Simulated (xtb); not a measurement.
# Run report: CH8BNSn (charge +1), property calculation

System: CH8BNSn, charge +1, multiplicity 2.
Method: GFN1-xTB, ALPB solvent benzaldehyde (xtb 6.7.1).

The geometry was optimised with GFN2-xTB.

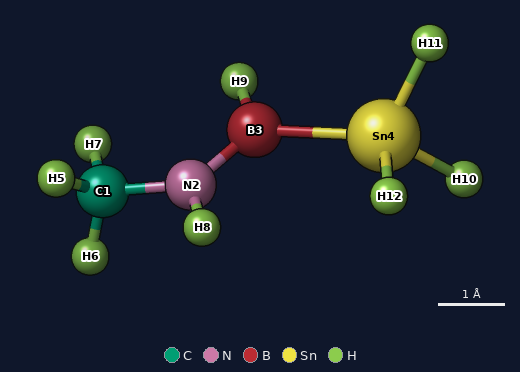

**Figure 1.** The structure (ball-and-stick view, seen at a tilt; atoms are numbered from 1 in the order of the input). Sticks mark near contacts. Bond lengths as drawn: B–H 1.17 Å, B–N 1.37 Å, B–Sn 2.19 Å, C–H 1.09 Å, C–N 1.45 Å, H–N 1.01 Å and H–Sn 1.66 to 1.67 Å.

### Input file (coord)
```
$coord
     -0.708590604951      4.051270455018      0.826528412389  c
     -0.725730420901      1.346618836408      0.443499824188  n
      1.230570755095     -0.141597178518     -0.350695374208  b
      0.624554484189     -4.215412066203     -0.804040671506  sn
     -1.183743341727      4.508981019663      2.782829588385  h
     -2.085218292218      4.966011282904     -0.410561897836  h
      1.162105977600      4.788358129928      0.403248657734  h
     -2.437992365163      0.597021174553      0.837337645822  h
      3.178783903278      0.800431294608     -0.788318150149  h
      0.487190292190     -5.330237096164     -3.746174172197  h
      2.707977536589     -6.188569599231      0.486358812695  h
     -2.104210039771     -5.287170237784      0.384238012920  h
$end
```

### File detailed.inp
```
$chrg 1
$spin 1
$gbsa
   gbsagrid=tight
$end
```

Command:
```bash
xtb coord --gfn 1 --lmo --pop --alpb benzaldehyde -I detailed.inp -P 1 | tee xtb.out
```

### What the program printed
```
* xtb version 6.7.1
   ID    Z sym.   atoms
    1    6 c      1
    2    7 n      2
    3    5 b      3
    4   50 sn     4
    5    1 h      5-12

           -------------------------------------------------
          |                Calculation Setup                |
           -------------------------------------------------

          program call               : xtb coord --gfn 1 --lmo --pop --alpb benzaldehyde -I detailed.inp -P 1
          coordinate file            : coord
          omp threads                :                     1

           -------------------------------------------------
          |                 G F N 1 - x T B                 |
           -------------------------------------------------

      * Hamiltonian:
        H0-scaling (s, p, d)           1.850000    2.250000    2.000000
        zeta-weighting                 0.000000
      * Dispersion:
        s8                             2.400000
        a1                             0.630000
        a2                             5.000000
        s9                             0.000000
      * Repulsion:
        kExp                           1.500000
        rExp                           1.000000
      * Coulomb:
        alpha                          2.000000
        third order                    atomic
        anisotropic                    false
      * Halogen bond correction:
        rad-scale                      1.300000
        damping                        0.440000

      * Solvation model:               ALPB
        Solvent                        benzaldehyde
        Parameter file                 internal GFN1-xTB/ALPB
        Dielectric constant                1.8220E+01
        Reference state                gsolv [1 M gas/solution]
        Free energy shift                  6.6479E-03 Eh       4.1716E+00 kcal/mol
        Temperature                        2.9815E+02 K
        Density                            1.0400E+00 kg/L
        Solvent mass                       1.0612E+02 g/mol
        Interaction kernel             P16
        Born radius scaling (c1)           1.8347E+00
        Born radii integrator          GBOBC
        Born offset                        0.0000E+00 a0       0.0000E+00 AA
        H-bond correction              true
        Ion screening                  false
        Surface tension                    1.0000E-05 Eh       1.5569E+01 dyn/cm
        Grid points                               974 per atom

          ...................................................
          :                      SETUP                      :
          :.................................................:
          :  # basis functions                  38          :
          :  # atomic orbitals                  37          :
          :  # shells                           25          :
          :  # electrons                        23          :
          :  # halogen bonds                     0          :
          :  max. iterations                   250          :
          :  Hamiltonian                  GFN1-xTB          :
          :  restarted?                      false          :
          :  GBSA solvation                   true          :
          :  PC potential                    false          :
          :  electronic temp.          300.0000000     K    :
          :  accuracy                    1.0000000          :
          :  -> integral cutoff          0.2500000E+02      :
          :  -> integral neglect         0.1000000E-07      :
          :  -> SCF convergence          0.1000000E-05 Eh   :
          :  -> wf. convergence          0.2000000E-04 e    :
          :  Broyden damping             0.4000000          :
          :  net charge                          1          :
          :  unpaired electrons                  1          :
          ...................................................

 iter      E             dE          RMSdq      gap      omega  full diag
   1    -13.0376987 -0.130377E+02  0.629E+00    4.05       0.0  T
   2    -13.1901974 -0.152499E+00  0.435E+00    4.23       1.0  T
   3    -13.2244853 -0.342879E-01  0.247E+00    4.37       1.0  T
   4    -13.2142985  0.101868E-01  0.901E-01    4.53       1.0  T
   5    -13.2230991 -0.880057E-02  0.431E-01    4.37       1.0  T
   6    -13.2246293 -0.153028E-02  0.189E-01    4.42       1.0  T
   7    -13.2248763 -0.246931E-03  0.104E-01    4.44       1.0  T
   8    -13.2249815 -0.105254E-03  0.147E-02    4.45       2.0  T
   9    -13.2249819 -0.348513E-06  0.994E-03    4.46       2.9  T
  10    -13.2249828 -0.963476E-06  0.304E-03    4.46       9.5  T
  11    -13.2249829 -0.107973E-06  0.431E-04    4.46      67.0  T
  12    -13.2249830 -0.152575E-08  0.215E-04    4.46     134.4  T
  13    -13.2249830 -0.498574E-09  0.108E-05    4.46    2676.6  T
  14    -13.2249830  0.179412E-12  0.116E-05    4.46    2496.2  T

   *** convergence criteria satisfied after 14 iterations ***

         #    Occupation            Energy/Eh            Energy/eV
      -------------------------------------------------------------
         1        2.0000           -0.9983043             -27.1652
       ...           ...                  ...                  ...
         6        2.0000           -0.5926205             -16.1260
         7        2.0000           -0.5740760             -15.6214
         8        2.0000           -0.5460402             -14.8585
         9        2.0000           -0.5231638             -14.2360
        10        2.0000           -0.5200358             -14.1509
        11        1.9859           -0.5020773             -13.6622
        12        1.0141           -0.4940120             -13.4428 (HOMO)
        13                         -0.3302319              -8.9861 (LUMO)
        14                         -0.2308147              -6.2808
        15                         -0.2191735              -5.9640
        16                         -0.1893219              -5.1517
        17                         -0.1691528              -4.6029
       ...                                ...                  ...
        37                          1.2219277              33.2503
      -------------------------------------------------------------
                  HL-Gap            0.1637801 Eh            4.4567 eV
             Fermi-level           -0.4550833 Eh          -12.3834 eV

 localization/xTB-IFF output generation
 averaging CT terms over            2  occ. levels
 averaging CT terms over            1  virt. levels
 dipole moment from electron density (au)
     X       Y       Z
  -0.0992  -0.4163  -0.0074  total (Debye):    1.088
cpu  time for init local
 initialization of trafo matrix to unity

 converged in     10 iterations, threshold :   0.96973252D-06
 lmo centers(Z=2) and atoms on file <lmocent.coord>
 LMO Fii/eV  ncent    charge center   contributions...
    1 sigma -18.80   1.85  -1.69887   0.91897   0.66743    2  N :  0.63    8  H :  0.38
    2 sigma -18.78   1.86  -0.68403   2.47597   0.59372    2  N :  0.62    1  C :  0.39
    3 sigma -18.09   2.06   0.92288  -2.34989  -0.59521    4  Sn:  0.58    3  B :  0.38
    4 sigma -17.22   2.09   2.09588  -5.52703   0.10726    4  Sn:  0.52   11  H :  0.46
    5 sigma -17.19   2.10   0.54168  -4.92117  -2.85856    4  Sn:  0.51   10  H :  0.46
    6 sigma -17.09   2.09  -1.31047  -4.92693   0.04942    4  Sn:  0.51   12  H :  0.47
    7 pi    -16.91   1.68   0.02633   0.82173   0.71333    2  N :  0.71    3  B :  0.29
    8 pi    -16.91   1.68  -0.27540   0.97094  -0.31077    2  N :  0.71    3  B :  0.29
    9 sigma -16.24   1.96   0.50924   4.52857   0.55070    1  C :  0.53    7  H :  0.48
   10 sigma -16.24   1.98  -1.00922   4.31193   2.08621    1  C :  0.53    5  H :  0.47
   11 sigma -16.23   1.98  -1.59258   4.60708   0.01820    1  C :  0.53    6  H :  0.47
   12 sigma -15.68   1.97   2.65537   0.50725  -0.67661    9  H :  0.54    3  B :  0.47
 starting deloc pi regularization ...
 thr    2.2000000000000002      # pi deloc LMO           1
 files:
 coordprot.0/xtbscreen.xyz/xtblmoinfo/lmocent.coord
 with protonation site input, xtbdock and
 LMO center info written

 SCC (total)                   0 d,  0 h,  0 min,  0.011 sec
 SCC setup                      ...        0 min,  0.000 sec (  4.002%)
 Dispersion                     ...        0 min,  0.000 sec (  0.292%)
 classical contributions        ...        0 min,  0.000 sec (  0.099%)
 integral evaluation            ...        0 min,  0.002 sec ( 17.137%)
 iterations                     ...        0 min,  0.003 sec ( 23.110%)
 molecular gradient             ...        0 min,  0.004 sec ( 32.162%)
 printout                       ...        0 min,  0.003 sec ( 22.990%)

         :::::::::::::::::::::::::::::::::::::::::::::::::::::
         ::                     SUMMARY                     ::
         :::::::::::::::::::::::::::::::::::::::::::::::::::::
         :: total energy             -13.082553317343 Eh    ::
         :: total w/o Gsasa/hb       -13.075109786222 Eh    ::
         :: gradient norm              0.074614421539 Eh/a0 ::
         :: HOMO-LUMO gap              4.456683360930 eV    ::
         ::.................................................::
         :: SCC energy               -13.224982951910 Eh    ::
         :: -> electrostatic           0.104791351106 Eh    ::
         :: -> Gsolv                  -0.073703724389 Eh    ::
         ::    -> Gelec               -0.066260193268 Eh    ::
         ::    -> Gsasa               -0.012543360645 Eh    ::
         ::    -> Ghb                 -0.001548116174 Eh    ::
         ::    -> Gshift               0.006647945698 Eh    ::
         :: repulsion energy           0.145949564786 Eh    ::
         :: dispersion energy         -0.003519930218 Eh    ::
         :: halogen bond corr.         0.000000000000 Eh    ::
         :: add. restraining           0.000000000000 Eh    ::
         :: total charge               1.000000000092 e     ::
         :::::::::::::::::::::::::::::::::::::::::::::::::::::

           -------------------------------------------------
          |                Property Printout                |
           -------------------------------------------------

    * Orbital Energies and Occupations

         #    Occupation            Energy/Eh            Energy/eV
      -------------------------------------------------------------
         1        2.0000           -0.9983043             -27.1652
         2        2.0000           -0.8405139             -22.8715
         3        2.0000           -0.6884864             -18.7347
         4        2.0000           -0.6612684             -17.9940
         5        2.0000           -0.6069376             -16.5156
         6        2.0000           -0.5926205             -16.1260
         7        2.0000           -0.5740760             -15.6214
         8        2.0000           -0.5460402             -14.8585
         9        2.0000           -0.5231638             -14.2360
        10        2.0000           -0.5200358             -14.1509
        11        1.9859           -0.5020773             -13.6622
        12        1.0141           -0.4940120             -13.4428 (HOMO)
        13                         -0.3302319              -8.9861 (LUMO)
        14                         -0.2308147              -6.2808
        15                         -0.2191735              -5.9640
        16                         -0.1893219              -5.1517
        17                         -0.1691528              -4.6029
        18                         -0.1617474              -4.4014
        19                         -0.1340966              -3.6490
        20                         -0.1178935              -3.2080
        21                         -0.1166998              -3.1756
        22                         -0.1139024              -3.0994
        23                         -0.1055012              -2.8708
       ...                                ...                  ...
        37                          1.2219277              33.2503
      -------------------------------------------------------------
                  HL-Gap            0.1637801 Eh            4.4567 eV
             Fermi-level           -0.4550833 Eh          -12.3834 eV

  Mulliken/CM5 charges         n(s)   n(p)   n(d)
     1c     0.06161 -0.02321   0.992  2.947  0.000
     2n    -0.30953 -0.61137   1.463  3.847  0.000
     3b     0.36948  0.17532   0.967  1.664  0.000
     4sn    0.07167 -0.00722   1.913  1.949  0.066
     5h     0.07883  0.13948   0.921  0.000  0.000
     6h     0.07821  0.13889   0.922  0.000  0.000
     7h     0.06541  0.12941   0.935  0.000  0.000
     8h     0.26675  0.46699   0.733  0.000  0.000
     9h     0.04560  0.16466   0.954  0.000  0.000
    10h     0.08916  0.14101   0.911  0.000  0.000
    11h     0.08849  0.14050   0.912  0.000  0.000
    12h     0.09431  0.14553   0.906  0.000  0.000

Wiberg/Mayer (AO) data.
largest (>0.10) Wiberg bond orders for each atom

 ---------------------------------------------------------------------------
     #   Z sym  total        # sym  WBO       # sym  WBO       # sym  WBO
 ---------------------------------------------------------------------------
     1   6 c    3.913 --     7 h    0.987     5 h    0.976     6 h    0.961
                             2 n    0.952
     2   7 n    3.447 --     3 b    1.580     1 c    0.952     8 h    0.912
     3   5 b    3.083 --     2 n    1.580     4 sn   0.670     9 h    0.481
     4  50 sn   2.994 --    12 h    0.781    10 h    0.772    11 h    0.769
                             3 b    0.670
     5   1 h    0.997 --     1 c    0.976
     6   1 h    0.983 --     1 c    0.961
     7   1 h    0.998 --     1 c    0.987
     8   1 h    0.939 --     2 n    0.912
     9   1 h    0.491 --     3 b    0.481
    10   1 h    0.994 --     4 sn   0.772
    11   1 h    0.993 --     4 sn   0.769
    12   1 h    0.998 --     4 sn   0.781
 ---------------------------------------------------------------------------

Topologies differ in total number of bonds
Writing topology from bond orders to xtbtopo.mol

 dipole moment from electron density (au)
     X       Y       Z
  -0.0992  -0.4163  -0.0074  total (Debye):    1.088

           -------------------------------------------------
          | TOTAL ENERGY              -13.082553317343 Eh   |
          | GRADIENT NORM               0.074614421539 Eh/α |
          | HOMO-LUMO GAP               4.456683360930 eV   |
           -------------------------------------------------

------------------------------------------------------------------------
------------------------------------------------------------------------
 total:
 *  cpu-time:     0 d,  0 h,  0 min,  0.016 sec
 * ratio c/w:     0.999 speedup
 SCF:
 *  cpu-time:     0 d,  0 h,  0 min,  0.011 sec
 * ratio c/w:     0.999 speedup
```

### File xtblmoinfo
```
12
 6       -0.7085906050        4.0512704550        0.8265284124  0.6160969304E-01
 7       -0.7257304209        1.3466188364        0.4434998242 -0.3095323706E+00
 5        1.2305707551       -0.1415971785       -0.3506953742  0.3694860082E+00
50        0.6245544842       -4.2154120662       -0.8040406715  0.7167548954E-01
 1       -1.1837433417        4.5089810197        2.7828295884  0.7883171388E-01
 1       -2.0852182922        4.9660112829       -0.4105618978  0.7821338662E-01
 1        1.1621059776        4.7883581299        0.4032486577  0.6541307362E-01
 1       -2.4379923652        0.5970211746        0.8373376458  0.2667466463E+00
 1        3.1787839033        0.8004312946       -0.7883181501  0.4560270624E-01
 1        0.4871902922       -5.3302370962       -3.7461741722  0.8915674603E-01
 1        2.7079775366       -6.1885695992        0.4863588127  0.8849059562E-01
 1       -2.1042100398       -5.2871702378        0.3842380129  0.9430631165E-01
   12    0.42804890   -0.33023189   -0.49804466  -13.22498295
 1       -1.6988748312        0.9189657569        0.6674315929
 1       -0.6840316653        2.4759707451        0.5937191248
 1        0.9228807688       -2.3498871326       -0.5952105522
 1        2.0958831310       -5.5270256996        0.1072593182
 1        0.5416768789       -4.9211735725       -2.8585617542
 1       -1.3104746342       -4.9269337654        0.0494248569
 3        0.0263309646        0.8217349648        0.7133281827
 3       -0.2753950059        0.9709395170       -0.3107749820
 1        0.5092382431        4.5285677910        0.5507044792
 1       -1.0092154741        4.3119339943        2.0862069130
 1       -1.5925793648        4.6070837975        0.0182040408
 1        2.6553697586        0.5072543621       -0.6766064763
  0.073070  0.239470  0.238990  0.169210  0.038596  0.039422  0.000568  0.004500  0.057114  0.054789
  0.041239  0.043032
  0.001214  0.205251  0.543969  0.200995  0.006521  0.006829  0.000003  0.000008  0.000000  0.021612
  0.012759  0.000839
```

### Standard error
```
normal termination of xtb
```

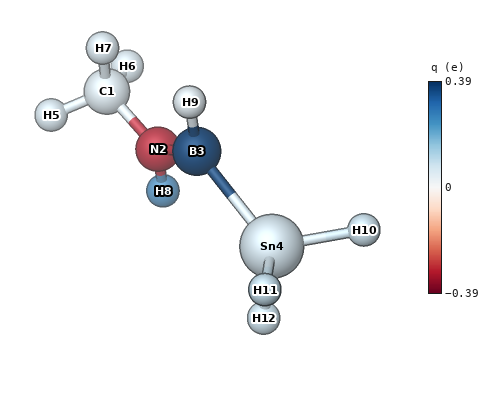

**Figure 2.** Mulliken charges, as the colour of each atom (ball-and-stick view, seen at a tilt; atoms are numbered from 1 in the order of the input). By element: C +0.06, N −0.31, B +0.37, Sn +0.07 and H +0.05 to +0.27 e.

### Key numbers

| quantity | value |
| --- | --- |
| outcome | converged |
| electrons treated | 23 |
| total energy | −13.082553 hartree |
| dispersion energy | −0.003520 hartree |
| solvation energy | −0.073704 hartree |
| basis functions | 38 |
| hardware | 1 thread of Intel Xeon (Granite Rapids), 16 GiB of memory available, shared host |
| peak memory | 0.068 GiB |

### Remarks

Settings chosen away from the usual ones: method = gfn1-xtb; task = lmo; x = {"surface_grid": "tight"}; geo = {"prev": 1}; partner = cation; sm = ALPB; solvent = benzaldehyde.
